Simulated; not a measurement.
# HfN/SiC/HfN: the effect of an inserted layer, part 2 of 7

What does a monolayer at the interface do to tunnelling in HfN/SiC/HfN? Both electrodes are HfN rock salt(111); the barrier is SiC zinc blende(111) (whole bilayers). In the first transport cell, after relaxation, the nearest pair of electrode and barrier is N–C at 3.29 Å, at a slant, too long for a bond, at the lower face and N–Si at 1.76 Å, along the normal, at the upper one. A gap without bonds adds to the barrier. Added layers are forced onto the same net, whatever their own spacing. All share a net of side 3.15 Å, which strains the lower electrode by -1.7 % and the barrier by +1.7 %, against typed lattice constants near PBE's. The first steps treat the bulk electrodes alone.

PBE DFT, plane waves, PAW files (the session's first sound run).

So far: Starting point; The strained electrode.

**3. Relaxing the interfaces, 14 atoms**

System of this step: HfN/SiC/HfN. The cell holds 14 atoms: 4 Hf, 4 N, 3 C and 3 Si. Cell: a = 3.150 Å, b = 3.150 Å, c = 32.529 Å, α = 90.0°, β = 90.0°, γ = 120.0°. Vacuum lies along c.

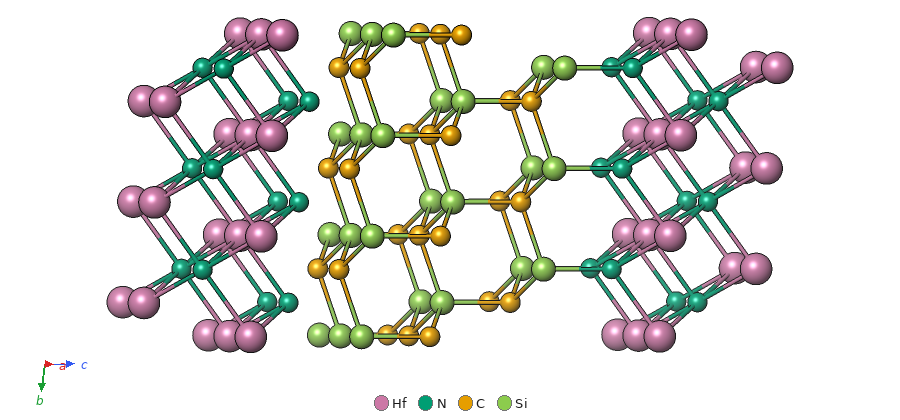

The cell of this step (hafnium pink, nitrogen teal, carbon orange, silicon green). 2×3×1 cells are drawn. Some periodic images of atoms are drawn too.

The starting distances are typed guesses, too rough for a quantity that is exponential in distance. A short slab in vacuum serves: only the barrier and the layers next to it are taken over, and later cells can add or drop layers in the barrier's middle. The dipole correction removes the field that unlike faces would set up across the vacuum.

The input, input.yaml:

```yaml
crystal:
  lattice:
    - [3.15, 0.0, 0.0]
    - [-1.575, 2.7279800219, 0.0]
    - [0.0, 0.0, 32.529192459]
  atoms:
    - { symbol: Hf, position: [0.33333333, 0.66666667, 0.2459329419] }
    - { symbol: "N", position: [0.66666667, 0.33333333, 0.2866010198] }
    - { symbol: Hf, position: [0.0, 0.0, 0.3272690976] }
    - { symbol: "N", position: [0.33333333, 0.66666667, 0.3679371755] }
    - { symbol: C, position: [0.66666667, 0.33333333, 0.401752955] }
    - { symbol: Si, position: [0.0, 0.0, 0.4209555155] }
    - { symbol: C, position: [0.0, 0.0, 0.4785631969] }
    - { symbol: Si, position: [0.33333333, 0.66666667, 0.4977657574] }
    - { symbol: C, position: [0.33333333, 0.66666667, 0.5553734389] }
    - { symbol: Si, position: [0.66666667, 0.33333333, 0.5745759994] }
    - { symbol: "N", position: [0.66666667, 0.33333333, 0.6320628245] }
    - { symbol: Hf, position: [0.0, 0.0, 0.6727309024] }
    - { symbol: "N", position: [0.33333333, 0.66666667, 0.7133989802] }
    - { symbol: Hf, position: [0.66666667, 0.33333333, 0.7540670581] }
kpoints:
  mp_grid: { grid: [8, 8, 1] }
scf:
  occupations: { method: fermi_dirac, width: 0.1 }
  max_iter: 150
hamiltonian:
  xc: pbe
efield:
  axis: 3
  dipole_correction: true
relax:
  f_tol: 0.04
  max_steps: 60
output:
  forces: true
```

The run is started by

```sh
> dft run input.yaml --threads 4 --pin off --max-ram 10240MiB --backend cpu --events-out ev --progress --plain --runs-dir out
```

Numbers of over 12 decimals in the logs are rounded to 6 here.

The program printed:

```text
[...]
Crystal: 14 atoms, lattice volume = 279.528 Å³
Basis set: ecut = 420 eV, 5413 PW (Γ), exchange–correlation on 48×48×450 points (8 copies of the dense FFT grid, shifted against one another)
Bands: 89, of which v1, the nominal top of the filled ones, is band 74 counted from 1 (73 counted from 0)
Symmetry: 6 space group operations
[...]
k-points: 10 of 64 (time reversal used)
[...]
SCF iter   1: F=—  HF=-67085.556271 eV  |F-HF|=—  |Δ(HF+E_count)|=         —  Δρ=1.35e-2  dr2=1.01e1  ethr=1.77e-3  p=0.021 e·Å  D=1.33e-2 V/Å  ΔV_dip=-0.43 eV  dr2_dipole=1.02e1  V_vac-E_F(+/−)=5.03/5.46 eV  ⟨swp⟩=7.5  Hψ=3931  notcnv=0  defer=10
efield: sawtooth ramp at fractional position 0.9500 (placed from the atoms, in the widest stretch of the axis that holds none; the zero of the levels goes with the place), width 0.1000; the density the first Hamiltonian is built on has a dipole p = 0.021 e·Å; the dipole correction subtracts the counter field D = 1.33e-2 V/Å, which shifts the + side's vacuum level by -0.43 eV against the − side's; the planar-averaged density in the ramp window peaks in size at 1.9e-4 e/Å³
[...]
SCF iter   2: F=—  HF=-67085.391552 eV  |F-HF|=—  |Δ(HF+E_count)|=   1.65e-1  Δρ=8.47e-3  dr2=7.08e-1  ethr=1.77e-3  p=0.003 e·Å  D=1.69e-3 V/Å  ΔV_dip=-0.05 eV  dr2_dipole=8.31e-3  V_vac-E_F(+/−)=4.55/4.60 eV  ⟨swp⟩=2.9  Hψ=1297  notcnv=0  defer=33
[...]
SCF iter   7: F=-67085.311854 eV  HF=-67085.311862 eV  |F-HF|=8.33e-6  |Δ(HF+E_count)|=   4.60e-6  Δρ=4.77e-5  dr2=1.66e-5  ethr=2.70e-8  p=0.004 e·Å  D=2.67e-3 V/Å  ΔV_dip=-0.09 eV  dr2_dipole=2.02e-6  V_vac-E_F(+/−)=4.50/4.59 eV  ⟨swp⟩=4.2  Hψ=4234  notcnv=0
SCF 1 converged in 7 iterations: F = -67085.311854 eV  dr2 = 1.66e-5
[...]
relax step   1: F+E_penalty+E_count = -67085.31185383 eV  Δ(F+E_penalty+E_count) = +0.000e0 eV  max|allowed force component| = 5.906e0 eV/Å  Δτ_max = 0.0000 Å  (7 SCF iters, dr2 threshold 4.00e-5 eV, accepted)
[...]
SCF iter   1: F=—  HF=-67087.358425 eV  |F-HF|=—  |Δ(HF+E_count)|=         —  Δρ=1.56e-2  dr2=3.88e0  ethr=2.63e-3  p=0.004 e·Å  D=2.67e-3 V/Å  ΔV_dip=-0.09 eV  dr2_dipole=3.23e0  V_vac-E_F(+/−)=4.51/4.60 eV  ⟨swp⟩=1.0  Hψ=3237  notcnv=0  defer=13
efield: sawtooth ramp at fractional position 0.9500 (handed on by an earlier solve), width 0.1000; the density the first Hamiltonian is built on has a dipole p = 0.004 e·Å; the dipole correction subtracts the counter field D = 2.67e-3 V/Å, which shifts the + side's vacuum level by -0.09 eV against the − side's; the planar-averaged density in the ramp window peaks in size at 7.9e-6 e/Å³
[...]
SCF iter   2: F=—  HF=-67087.268280 eV  |F-HF|=—  |Δ(HF+E_count)|=   9.01e-2  Δρ=1.07e-2  dr2=6.07e-1  ethr=2.62e-3  p=0.007 e·Å  D=4.65e-3 V/Å  ΔV_dip=-0.15 eV  dr2_dipole=7.46e-3  V_vac-E_F(+/−)=4.46/4.61 eV  ⟨swp⟩=2.8  Hψ=1642  notcnv=0  defer=18
[...]
SCF iter   6: F=-67087.144845 eV  HF=-67087.144849 eV  |F-HF|=4.27e-6  |Δ(HF+E_count)|=   2.56e-6  Δρ=8.50e-5  dr2=1.53e-5  ethr=6.76e-8  p=0.008 e·Å  D=5.08e-3 V/Å  ΔV_dip=-0.17 eV  dr2_dipole=6.60e-6  V_vac-E_F(+/−)=4.46/4.63 eV  ⟨swp⟩=3.0  Hψ=3812  notcnv=0
SCF 2 converged in 6 iterations: F = -67087.144845 eV  dr2 = 1.53e-5
[...]
relax step   2: F+E_penalty+E_count = -67087.14484466 eV  Δ(F+E_penalty+E_count) = -1.833e0 eV  max|allowed force component| = 3.619e0 eV/Å  Δτ_max = 0.1949 Å  (6 SCF iters, dr2 threshold 1.00e-4 eV, accepted)
[...]
SCF iter   7: F=-67088.145709 eV  HF=-67088.145711 eV  |F-HF|=2.63e-6  |Δ(HF+E_count)|=   1.12e-5  Δρ=4.07e-5  dr2=9.09e-6  ethr=6.39e-8  p=0.008 e·Å  D=4.95e-3 V/Å  ΔV_dip=-0.16 eV  dr2_dipole=9.17e-8  V_vac-E_F(+/−)=4.48/4.64 eV  ⟨swp⟩=4.2  Hψ=2900  notcnv=0
SCF 3 converged in 7 iterations: F = -67088.145709 eV  dr2 = 9.09e-6
[...]
relax step   3: F+E_penalty+E_count = -67088.14570874 eV  Δ(F+E_penalty+E_count) = -1.001e0 eV  max|allowed force component| = 1.293e0 eV/Å  Δτ_max = 0.1948 Å  (7 SCF iters, dr2 threshold 1.00e-4 eV, accepted)
[... from here on, the SCF cycles and remarks between the steps are left out ...]
relax step   4: F+E_penalty+E_count = -67088.57177629 eV  Δ(F+E_penalty+E_count) = -4.261e-1 eV  max|allowed force component| = 6.656e-1 eV/Å  Δτ_max = 0.1946 Å  (7 SCF iters, dr2 threshold 1.00e-4 eV, accepted)
relax step   5: F+E_penalty+E_count = -67088.73989587 eV  Δ(F+E_penalty+E_count) = -1.681e-1 eV  max|allowed force component| = 3.509e-1 eV/Å  Δτ_max = 0.1917 Å  (7 SCF iters, dr2 threshold 5.65e-5 eV, accepted)
relax step   6: F+E_penalty+E_count = -67088.73246573 eV  Δ(F+E_penalty+E_count) = +7.430e-3 eV  max|allowed force component| = 1.546e0 eV/Å  Δτ_max = 0.2000 Å  (9 SCF iters, dr2 threshold 3.26e-5 eV, rejected (line search))
relax step   7: F+E_penalty+E_count = -67088.78884690 eV  Δ(F+E_penalty+E_count) = -4.895e-2 eV  max|allowed force component| = 1.447e-1 eV/Å  Δτ_max = 0.0969 Å  (11 SCF iters, accepted)
relax step   8: F+E_penalty+E_count = -67088.81901706 eV  Δ(F+E_penalty+E_count) = -3.017e-2 eV  max|allowed force component| = 1.264e-1 eV/Å  Δτ_max = 0.0975 Å  (9 SCF iters, dr2 threshold 3.56e-6 eV, accepted)
relax step   9: F+E_penalty+E_count = -67088.83059071 eV  Δ(F+E_penalty+E_count) = -1.157e-2 eV  max|allowed force component| = 5.661e-1 eV/Å  Δτ_max = 0.1500 Å  (8 SCF iters, dr2 threshold 2.72e-6 eV, accepted)
relax step  10: F+E_penalty+E_count = -67088.84430737 eV  Δ(F+E_penalty+E_count) = -1.372e-2 eV  max|allowed force component| = 4.036e-2 eV/Å  Δτ_max = 0.0663 Å  (7 SCF iters, dr2 threshold 1.00e-4 eV, accepted)
relax step  11: F+E_penalty+E_count = -67088.84433362 eV  Δ(F+E_penalty+E_count) = -2.625e-5 eV  max|allowed force component| = 4.063e-2 eV/Å  Δτ_max = 0.0000 Å  (6 SCF iters, accepted)
SCF iter   1: F=—  HF=-67088.851546 eV  |F-HF|=—  |Δ(HF+E_count)|=         —  Δρ=2.97e-3  dr2=1.43e-1  ethr=5.20e-4  p=0.015 e·Å  D=9.82e-3 V/Å  ΔV_dip=-0.32 eV  dr2_dipole=1.69e-2  V_vac-E_F(+/−)=4.51/4.82 eV  ⟨swp⟩=3.6  Hψ=1905  notcnv=0  defer=32
[...]
SCF iter  10: F=-67088.845232 eV  HF=-67088.845232 eV  |F-HF|=4.27e-8  |Δ(HF+E_count)|=   4.28e-9  Δρ=2.65e-6  dr2=5.98e-8  ethr=6.76e-11  p=0.015 e·Å  D=9.82e-3 V/Å  ΔV_dip=-0.32 eV  dr2_dipole=1.70e-9  V_vac-E_F(+/−)=4.49/4.81 eV  ⟨swp⟩=4.6  Hψ=3058  notcnv=0
[...]
SCF 12 converged in 10 iterations: F = -67088.845232 eV  dr2 = 5.98e-8
relax step  12: F+E_penalty+E_count = -67088.84523233 eV  Δ(F+E_penalty+E_count) = -8.987e-4 eV  max|allowed force component| = 3.041e-2 eV/Å  Δτ_max = 0.0326 Å  (10 SCF iters, accepted)
SCF converged after 10 iterations
Free energy (F): -67088.845232 eV
[...]
Internal energy: -67088.583629 eV  (E = F + TS)
E sigma→0 (E₀):  -67088.714431 eV
Entropy (-TS):   -0.261603 eV (-18.686 meV/atom)
Fermi energy:    7.790105 eV
Dipole field:    D = 0.009863 V/Å  (p = 0.015236 e·Å, saw-weighted, corrected)
Work function:   Φ+ = 4.4927 eV   Φ− = 4.8134 eV
Levels:          The Fermi level and band energies are counted from a zero that moves with the ramp; work functions are not
Vacuum region:   at the solve's end the planar-averaged density reaches 3.72e-5 e/Å³ inside the ramp window [0.9141, 0.0756] (bound 1e-5 e/Å³)
[...]
--- Forces (eV/Å), atoms counted from 1 ---
  atom   1  Hf     0.00000000     0.00000000    -0.01012732
  atom   2  N      0.00000000     0.00000000     0.01290454
  atom   3  Hf    -0.00000000     0.00000000    -0.01387484
  atom   4  N      0.00000000     0.00000000    -0.00101426
  atom   5  C      0.00000000     0.00000000    -0.01050651
  atom   6  Si     0.00000000     0.00000000     0.03040344
  atom   7  C      0.00000000     0.00000000     0.00032880
  atom   8  Si     0.00000000     0.00000000    -0.00946606
  atom   9  C      0.00000000     0.00000000     0.00542290
  atom  10  Si     0.00000000     0.00000000    -0.01557787
  atom  11  N      0.00000000    -0.00000000     0.02136787
  atom  12  Hf     0.00000000     0.00000000    -0.00343897
  atom  13  N      0.00000000     0.00000000    -0.00340208
  atom  14  Hf     0.00000000    -0.00000000    -0.00304177
  max |Σ_I F_I| component: 2.21e-5 eV/Å
--- Relaxed structure (12 steps of the walk, 11 accepted, 0 SCFs on fresh bases) ---
  F+E_penalty+E_count = -67088.84523233 eV   max|allowed force component| = 3.041e-2 eV/Å
  atoms:
    - { symbol: Hf, position: [0.333333, 0.666667, 0.221911] }
    - { symbol: N, position: [0.666667, 0.333333, 0.259113] }
    - { symbol: Hf, position: [0, 0, 0.308547] }
    - { symbol: N, position: [0.333333, 0.666667, 0.335879] }
    - { symbol: C, position: [0.666667, 0.333333, 0.419981] }
    - { symbol: Si, position: [0, 0, 0.430461] }
    - { symbol: C, position: [0, 0, 0.491687] }
    - { symbol: Si, position: [0.333333, 0.666667, 0.509763] }
    - { symbol: C, position: [0.333333, 0.666667, 0.568599] }
    - { symbol: Si, position: [0.666667, 0.333333, 0.587227] }
    - { symbol: N, position: [0.666667, 0.333333, 0.641372] }
    - { symbol: Hf, position: [0, 0, 0.677577] }
    - { symbol: N, position: [0.333333, 0.666667, 0.717841] }
    - { symbol: Hf, position: [0.666667, 0.333333, 0.759029] }
```

Run time: 76 s. Hardware: 4 threads of Arm Neoverse V1, shared host; peak memory 0.9 GiB.

Step by step:

```tsv
step	energy less that of the first step (eV)	largest force component (eV/Å)
1	0.0000	5.9056
2	-1.8330	3.6191
3	-2.8339	1.2930
4	-3.2599	0.6656
5	-3.4280	0.3509
6	-3.4206	1.5459
7	-3.4770	0.1447
8	-3.5072	0.1264
9	-3.5187	0.5661
10	-3.5325	0.0404
11	-3.5325	0.0406
12	-3.5334	0.0304
```

Relaxation step 6 was tried and not accepted.

Forces are held to the 6 operations that the run works with; a distortion that breaks them can't arise in this run.

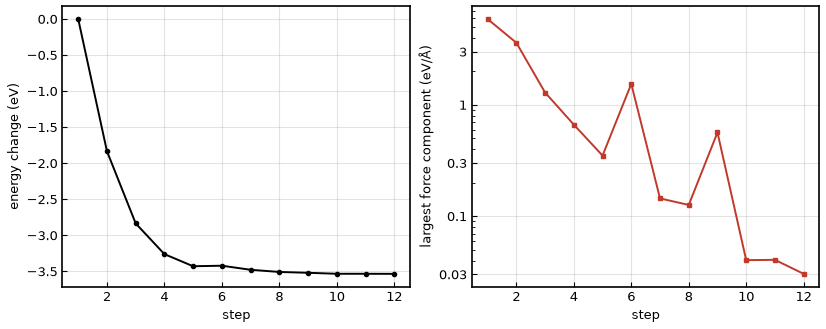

Energy and largest force along the relaxation.

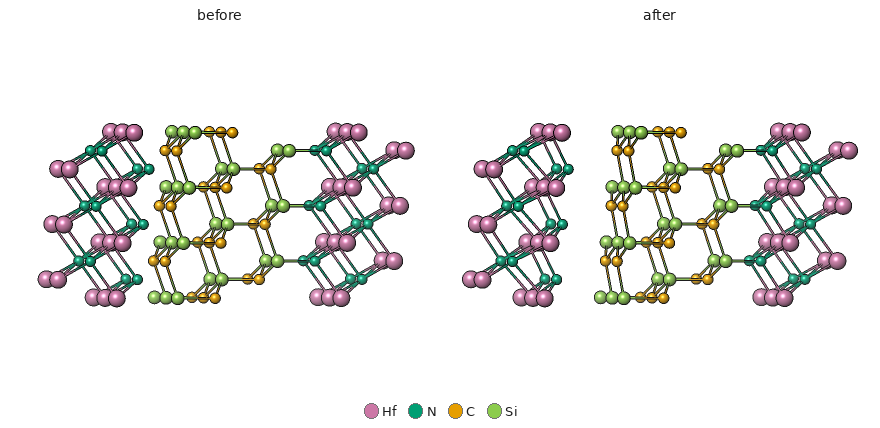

Before and after, at one scale.

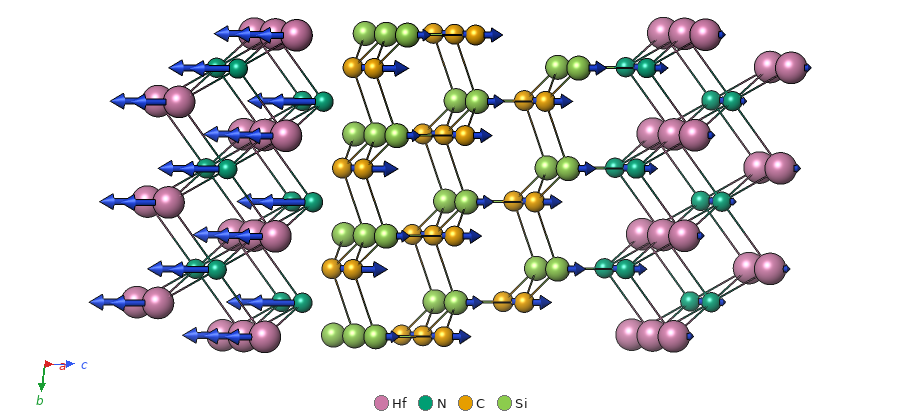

Displacements in the relaxation, exaggerated; the longest in the cell stands for 1.04 Å. 2×3×1 cells are drawn. Some periodic images of atoms are drawn too.

The atoms that moved most (Å):

```tsv
atom	dx	dy	dz	length
N4	0.000	0.000	-1.043	1.043
N2	0.000	0.000	-0.894	0.894
Hf1	0.000	0.000	-0.781	0.781
Hf3	0.000	0.000	-0.609	0.609
C5	0.000	0.000	0.593	0.593
C9	0.000	0.000	0.430	0.430
C7	0.000	0.000	0.427	0.427
Si10	0.000	0.000	0.412	0.412
```

Numbers from this step:

```
free energy  : -67088.8452 eV
Fermi energy : 7.790 eV
```

The largest force component on a free atom ends at 0.030 eV/Å. At one or more of this run's solves the program warned of density in the dipole ramp over its bound, where dipole, forces and levels can be off.

(Part 2 of 7 ends here.)

[Logs are printed without paths, hosts, clocks, repeated set-up lines and the standing remarks that a program may print on its own settings, such as how far it seeks lower states.]

[Hosts, paths, dates, database ids (printed as entryN), source tags and the programs' standing remarks are cut or masked in the printed files.]
